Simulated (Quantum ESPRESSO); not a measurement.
## Relaxation of cell and atoms of Mg6Se (part 1 of 3)

Mg6Se (7 atoms in the cell), computed with Kohn-Sham DFT of a periodic cell, Q2D, GBRV 1.5 LDA, no spin polarisation (Quantum ESPRESSO 7.5).

The structure was made by swapping elements on the sites of another compound; it need not be a known phase.

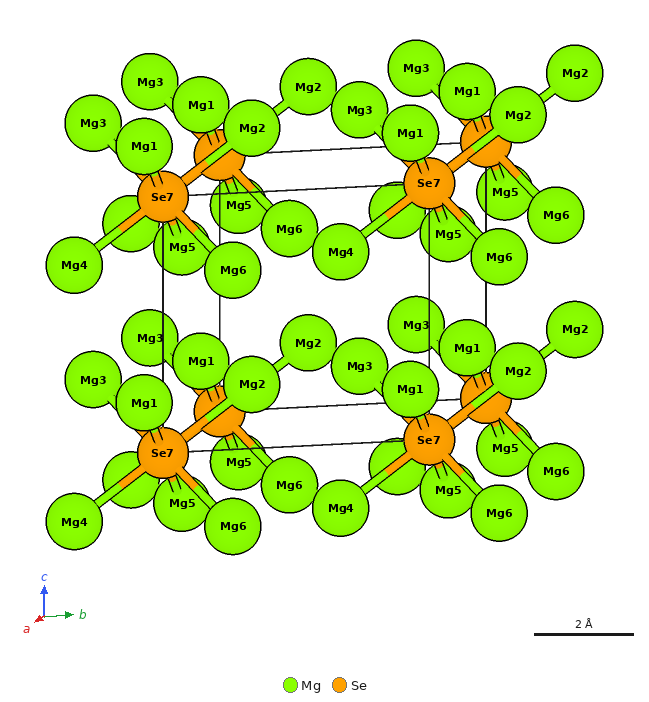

The input geometry (ball-and-stick view of the cell of the calculation, seen slightly off an axis; atoms are numbered from 1 in the order of the input). An atom can appear more than once, as a periodic image.

### Input file
```
&CONTROL
  calculation = 'vc-relax'
  prefix = 'pwscf'
  outdir = './tmp'
  pseudo_dir = './pseudo'
  tprnfor = .true.
  tstress = .true.
  disk_io = 'low'
  verbosity = 'high'
  nstep = 40
  forc_conv_thr = 0.0004
  etot_conv_thr = 1d-05
/
&SYSTEM
  ibrav = 0
  nat = 7
  ntyp = 2
  ecutwfc = 45
  ecutrho = 360
  nbnd = 44
  input_dft = 'q2d'
  occupations = 'smearing'
  smearing = 'gaussian'
  degauss = 0.00367493
  tot_charge = 0.5
/
&ELECTRONS
  conv_thr = 1.4d-09
  electron_maxstep = 120
  mixing_beta = 0.5
/
&IONS
  ion_dynamics = 'bfgs'
/
&CELL
  cell_dynamics = 'bfgs'
  press = 0
  press_conv_thr = 0.3
/
ATOMIC_SPECIES
Mg    24.3050 mg_lda_v1.4.uspp.F.UPF
Se    78.9710 se_lda_v1.uspp.F.UPF
CELL_PARAMETERS angstrom
   5.7058594500    0.0000000000    0.0000000000
  -2.8529297300    4.9414192400    0.0000000000
   0.0000000000    0.0000000000    5.2720806100
ATOMIC_POSITIONS crystal
Mg     0.3330000000    0.0000000000    0.2500000000
Mg     0.0000000000    0.3330000000    0.2500000000
Mg     0.6670000000    0.6670000000    0.2500000000
Mg     0.0000000000    0.6670000000    0.7500000000
Mg     0.6670000000    0.0000000000    0.7500000000
Mg     0.3330000000    0.3330000000    0.7500000000
Se     0.0000000000    0.0000000000    0.0000000000
K_POINTS automatic
3 3 2 0 0 0
```

Launch command:
```bash
OMP_NUM_THREADS=1 pw.x -in pw.in > pw.out
```

### Output
```
This program is part of the open-source Quantum ESPRESSO suite
     for quantum simulation of materials; please cite
         "P. Giannozzi et al., J. Phys.:Condens. Matter 21 395502 (2009);
         "P. Giannozzi et al., J. Phys.:Condens. Matter 29 465901 (2017);
         "P. Giannozzi et al., J. Chem. Phys. 152 154105 (2020);
          URL
     in publications or presentations arising from this work. More details at

     IMPORTANT: XC functional enforced from input :
     Exchange-correlation= Q2D
                           (   1   4  19  12   0   0   0)
     Any further DFT definition will be discarded
     Please, verify this is what you really want

     Message from routine setup:
     using ibrav=0 with symmetry is DISCOURAGED, use correct ibrav instead

     G-vector sticks info
     --------------------
     sticks:   dense  smooth     PW     G-vecs:    dense   smooth      PW
     Sum        2893    1429    421               115669    40927    6347

     Using Slab Decomposition

     bravais-lattice index     =            0
     lattice parameter (alat)  =      10.7825  a.u.
     unit-cell volume          =    1003.1166 (a.u.)^3
     number of atoms/cell      =            7
     number of atomic types    =            2
     number of electrons       =        65.50
     number of Kohn-Sham states=           44
     kinetic-energy cutoff     =      45.0000  Ry
     charge density cutoff     =     360.0000  Ry
     scf convergence threshold =      1.4E-09
     mixing beta               =       0.5000
     number of iterations used =            8  plain     mixing
     energy convergence thresh.=      1.0E-05
     force convergence thresh. =      4.0E-04
     press convergence thresh. =      3.0E-01
     Exchange-correlation= Q2D
                           (   1   4  19  12   0   0   0)
     nstep                     =           40

     celldm(1)=  10.782512  celldm(2)=   0.000000  celldm(3)=   0.000000
     celldm(4)=   0.000000  celldm(5)=   0.000000  celldm(6)=   0.000000

     crystal axes: (cart. coord. in units of alat)
               a(1) = (   1.000000   0.000000   0.000000 )
               a(2) = (  -0.500000   0.866025   0.000000 )
               a(3) = (   0.000000   0.000000   0.923977 )

     reciprocal axes: (cart. coord. in units 2 pi/alat)
               b(1) = (  1.000000  0.577350 -0.000000 )
               b(2) = (  0.000000  1.154701  0.000000 )
               b(3) = (  0.000000 -0.000000  1.082278 )

     PseudoPot. # 1 for Mg read from file:
     mg_lda_v1.4.uspp.F.UPF
     Pseudo is Ultrasoft, Zval = 10.0
     Generated by new atomic code, or converted to UPF format
     Using radial grid of  821 points,  7 beta functions with:
                l(1) =   0
                l(2) =   0
                l(3) =   0
                l(4) =   1
                l(5) =   1
                l(6) =   2
                l(7) =   2
     Q(r) pseudized with  8 coefficients,  rinner =    1.200   1.200   1.200
                                                       1.200   1.200

     PseudoPot. # 2 for Se read from file:
     se_lda_v1.uspp.F.UPF
     Pseudo is Ultrasoft + core correction, Zval =  6.0
     Generated by new atomic code, or converted to UPF format
     Using radial grid of  877 points,  6 beta functions with:
                l(1) =   0
                l(2) =   0
                l(3) =   1
                l(4) =   1
                l(5) =   2
                l(6) =   2
     Q(r) pseudized with  8 coefficients,  rinner =    1.300   1.300   1.300
                                                       1.300   1.300

     atomic species   valence    mass     pseudopotential
     Mg               10.00    24.30500     Mg( 1.00)
     Se                6.00    78.97100     Se( 1.00)

     12 Sym. Ops., with inversion, found

                                    s                        frac. trans.

      isym =  1     identity

 cryst.   s( 1) = (     1          0          0      )
                  (     0          1          0      )
                  (     0          0          1      )

 cart.    s( 1) = (  1.0000000  0.0000000  0.0000000 )
                  (  0.0000000  1.0000000  0.0000000 )
                  (  0.0000000  0.0000000  1.0000000 )

      isym =  2     180 deg rotation - cart. axis [0,1,0]

 cryst.   s( 2) = (    -1          0          0      )
                  (     1          1          0      )
                  (     0          0         -1      )

 cart.    s( 2) = ( -1.0000000 -0.0000000  0.0000000 )
                  (  0.0000000  1.0000000  0.0000000 )
                  (  0.0000000  0.0000000 -1.0000000 )

      isym =  3     120 deg rotation - cryst. axis [0,0,1]

 cryst.   s( 3) = (     0          1          0      )
                  (    -1         -1          0      )
                  (     0          0          1      )

 cart.    s( 3) = ( -0.5000000 -0.8660254  0.0000000 )
                  (  0.8660254 -0.5000000  0.0000000 )
                  (  0.0000000  0.0000000  1.0000000 )

      isym =  4     120 deg rotation - cryst. axis [0,0,-1]

 cryst.   s( 4) = (    -1         -1          0      )
                  (     1          0          0      )
                  (     0          0          1      )

 cart.    s( 4) = ( -0.5000000  0.8660254  0.0000000 )
                  ( -0.8660254 -0.5000000  0.0000000 )
                  (  0.0000000  0.0000000  1.0000000 )

      isym =  5     180 deg rotation - cryst. axis [1,-1,0]

 cryst.   s( 5) = (     0         -1          0      )
                  (    -1          0          0      )
                  (     0          0         -1      )

 cart.    s( 5) = (  0.5000000 -0.8660254  0.0000000 )
                  ( -0.8660254 -0.5000000  0.0000000 )
                  (  0.0000000  0.0000000 -1.0000000 )

      isym =  6     180 deg rotation - cryst. axis [2,1,0]

 cryst.   s( 6) = (     1          1          0      )
                  (     0         -1          0      )
                  (     0          0         -1      )

 cart.    s( 6) = (  0.5000000  0.8660254  0.0000000 )
                  (  0.8660254 -0.5000000  0.0000000 )
                  (  0.0000000  0.0000000 -1.0000000 )

      isym =  7     inversion

 cryst.   s( 7) = (    -1          0          0      )
                  (     0         -1          0      )
                  (     0          0         -1      )

 cart.    s( 7) = ( -1.0000000 -0.0000000  0.0000000 )
                  (  0.0000000 -1.0000000  0.0000000 )
                  (  0.0000000  0.0000000 -1.0000000 )

      isym =  8     inv. 180 deg rotation - cart. axis [0,1,0]

 cryst.   s( 8) = (     1          0          0      )
                  (    -1         -1          0      )
                  (     0          0          1      )

 cart.    s( 8) = (  1.0000000  0.0000000  0.0000000 )
                  (  0.0000000 -1.0000000  0.0000000 )
                  (  0.0000000  0.0000000  1.0000000 )

      isym =  9     inv. 120 deg rotation - cryst. axis [0,0,1]

 cryst.   s( 9) = (     0         -1          0      )
                  (     1          1          0      )
                  (     0          0         -1      )

 cart.    s( 9) = (  0.5000000  0.8660254  0.0000000 )
                  ( -0.8660254  0.5000000  0.0000000 )
                  (  0.0000000  0.0000000 -1.0000000 )

      isym = 10     inv. 120 deg rotation - cryst. axis [0,0,-1]

 cryst.   s(10) = (     1          1          0      )
                  (    -1          0          0      )
                  (     0          0         -1      )

 cart.    s(10) = (  0.5000000 -0.8660254  0.0000000 )
                  (  0.8660254  0.5000000  0.0000000 )
                  (  0.0000000  0.0000000 -1.0000000 )

      isym = 11     inv. 180 deg rotation - cryst. axis [1,-1,0]

 cryst.   s(11) = (     0          1          0      )
                  (     1          0          0      )
                  (     0          0          1      )

 cart.    s(11) = ( -0.5000000  0.8660254  0.0000000 )
                  (  0.8660254  0.5000000  0.0000000 )
                  (  0.0000000  0.0000000  1.0000000 )

      isym = 12     inv. 180 deg rotation - cryst. axis [2,1,0]

 cryst.   s(12) = (    -1         -1          0      )
                  (     0          1          0      )
                  (     0          0          1      )

 cart.    s(12) = ( -0.5000000 -0.8660254  0.0000000 )
                  ( -0.8660254  0.5000000  0.0000000 )
                  (  0.0000000  0.0000000  1.0000000 )

   Cartesian axes

     site n.     atom                  positions (alat units)
         1        Mg     tau(   1) = (   0.3330000   0.0000000   0.2309941  )
         2        Mg     tau(   2) = (  -0.1665000   0.2883865   0.2309941  )
         3        Mg     tau(   3) = (   0.3335000   0.5776389   0.2309941  )
         4        Mg     tau(   4) = (  -0.3335000   0.5776389   0.6929824  )
         5        Mg     tau(   5) = (   0.6670000   0.0000000   0.6929824  )
         6        Mg     tau(   6) = (   0.1665000   0.2883865   0.6929824  )
         7        Se     tau(   7) = (   0.0000000   0.0000000   0.0000000  )

   Crystallographic axes

     site n.     atom                  positions (cryst. coord.)
         1        Mg     tau(   1) = (  0.3330000  0.0000000  0.2500000  )
         2        Mg     tau(   2) = (  0.0000000  0.3330000  0.2500000  )
         3        Mg     tau(   3) = (  0.6670000  0.6670000  0.2500000  )
         4        Mg     tau(   4) = ( -0.0000000  0.6670000  0.7500000  )
         5        Mg     tau(   5) = (  0.6670000  0.0000000  0.7500000  )
         6        Mg     tau(   6) = (  0.3330000  0.3330000  0.7500000  )
         7        Se     tau(   7) = (  0.0000000  0.0000000  0.0000000  )

     number of k points=     6  Gaussian smearing, width (Ry)=  0.0037
                       cart. coord. in units 2pi/alat
        k(    1) = (   0.0000000   0.0000000   0.0000000), wk =   0.1111111
        k(    2) = (   0.0000000   0.0000000  -0.5411392), wk =   0.1111111
        k(    3) = (   0.0000000   0.3849002   0.0000000), wk =   0.6666667
        k(    4) = (   0.0000000   0.3849002  -0.5411392), wk =   0.6666667
        k(    5) = (   0.3333333   0.5773503   0.0000000), wk =   0.2222222
        k(    6) = (   0.3333333   0.5773503  -0.5411392), wk =   0.2222222

                       cryst. coord.
        k(    1) = (   0.0000000   0.0000000   0.0000000), wk =   0.1111111
        k(    2) = (   0.0000000   0.0000000  -0.5000000), wk =   0.1111111
        k(    3) = (   0.0000000   0.3333333   0.0000000), wk =   0.6666667
        k(    4) = (   0.0000000   0.3333333  -0.5000000), wk =   0.6666667
        k(    5) = (   0.3333333   0.3333333   0.0000000), wk =   0.2222222
        k(    6) = (   0.3333333   0.3333333  -0.5000000), wk =   0.2222222

     Dense  grid:   115669 G-vectors     FFT dimensions: (  72,  72,  64)

     Smooth grid:    40927 G-vectors     FFT dimensions: (  48,  48,  45)

     Initial potential from superposition of free atoms

     starting charge      64.1987, renormalised to      65.5000
     Starting wfcs are   34 randomized atomic wfcs +   10 random wfcs

     Self-consistent Calculation

     iteration #  1     ecut=    45.00 Ry     beta= 0.50
     Davidson diagonalization with overlap

---- Real-time Memory Report at c_bands before calling an iterative solver
           441 MiB given to the printing process from OS
            98 MiB allocation reported by mallinfo(arena+hblkhd)
------------------
     ethr =  1.00E-02,  avg # of iterations =  7.5

     Threshold (ethr) on eigenvalues was too large:
     Diagonalizing with lowered threshold

     Davidson diagonalization with overlap

---- Real-time Memory Report at c_bands before calling an iterative solver
           484 MiB given to the printing process from OS
           135 MiB allocation reported by mallinfo(arena+hblkhd)
------------------
     ethr =  7.48E-04,  avg # of iterations =  1.2

     total energy              =    -793.53046748 Ry
     estimated scf accuracy    <       0.48552874 Ry

     iteration #  2     ecut=    45.00 Ry     beta= 0.50
     Davidson diagonalization with overlap

---- Real-time Memory Report at c_bands before calling an iterative solver
           495 MiB given to the printing process from OS
           146 MiB allocation reported by mallinfo(arena+hblkhd)
------------------
     ethr =  7.41E-04,  avg # of iterations =  2.0

     total energy              =    -793.57505153 Ry
     estimated scf accuracy    <       0.03403810 Ry

     iteration #  3     ecut=    45.00 Ry     beta= 0.50
     Davidson diagonalization with overlap

---- Real-time Memory Report at c_bands before calling an iterative solver
           496 MiB given to the printing process from OS
           147 MiB allocation reported by mallinfo(arena+hblkhd)
------------------
     ethr =  5.20E-05,  avg # of iterations =  4.7

     total energy              =    -793.57763402 Ry
     estimated scf accuracy    <       0.00414065 Ry

     iteration #  4     ecut=    45.00 Ry     beta= 0.50
     Davidson diagonalization with overlap

---- Real-time Memory Report at c_bands before calling an iterative solver
           497 MiB given to the printing process from OS
           148 MiB allocation reported by mallinfo(arena+hblkhd)
------------------
     ethr =  6.32E-06,  avg # of iterations =  4.0

     total energy              =    -793.57791894 Ry
     estimated scf accuracy    <       0.00094360 Ry

     iteration #  5     ecut=    45.00 Ry     beta= 0.50
     Davidson diagonalization with overlap

---- Real-time Memory Report at c_bands before calling an iterative solver
           498 MiB given to the printing process from OS
           150 MiB allocation reported by mallinfo(arena+hblkhd)
------------------
     ethr =  1.44E-06,  avg # of iterations =  3.0

     total energy              =    -793.57807581 Ry
     estimated scf accuracy    <       0.00011429 Ry

     iteration #  6     ecut=    45.00 Ry     beta= 0.50
     Davidson diagonalization with overlap

---- Real-time Memory Report at c_bands before calling an iterative solver
           500 MiB given to the printing process from OS
           151 MiB allocation reported by mallinfo(arena+hblkhd)
------------------
     ethr =  1.74E-07,  avg # of iterations =  2.3

     total energy              =    -793.57809295 Ry
     estimated scf accuracy    <       0.00000160 Ry

     iteration #  7     ecut=    45.00 Ry     beta= 0.50
     Davidson diagonalization with overlap

---- Real-time Memory Report at c_bands before calling an iterative solver
           501 MiB given to the printing process from OS
           152 MiB allocation reported by mallinfo(arena+hblkhd)
------------------
     ethr =  2.44E-09,  avg # of iterations =  3.7

     total energy              =    -793.57809324 Ry
     estimated scf accuracy    <       0.00000003 Ry

     iteration #  8     ecut=    45.00 Ry     beta= 0.50
     Davidson diagonalization with overlap

---- Real-time Memory Report at c_bands before calling an iterative solver
           502 MiB given to the printing process from OS
           153 MiB allocation reported by mallinfo(arena+hblkhd)
------------------
     ethr =  4.87E-11,  avg # of iterations =  4.8

     total energy              =    -793.57809325 Ry
     estimated scf accuracy    <          1.8E-09 Ry

     iteration #  9     ecut=    45.00 Ry     beta= 0.50
     Davidson diagonalization with overlap

---- Real-time Memory Report at c_bands before calling an iterative solver
           502 MiB given to the printing process from OS
           155 MiB allocation reported by mallinfo(arena+hblkhd)
------------------
     ethr =  2.71E-12,  avg # of iterations =  3.2

     End of self-consistent calculation

          k = 0.0000 0.0000 0.0000 (  5169 PWs)   bands (ev):
```

Run time: the Q2D cell relaxation behind this (7 atoms in its input) took 19 min of wall time on one thread of Intel Xeon Platinum 8259CL (Skylake/Cascade Lake). The host was shared with other jobs, which can slow a run.
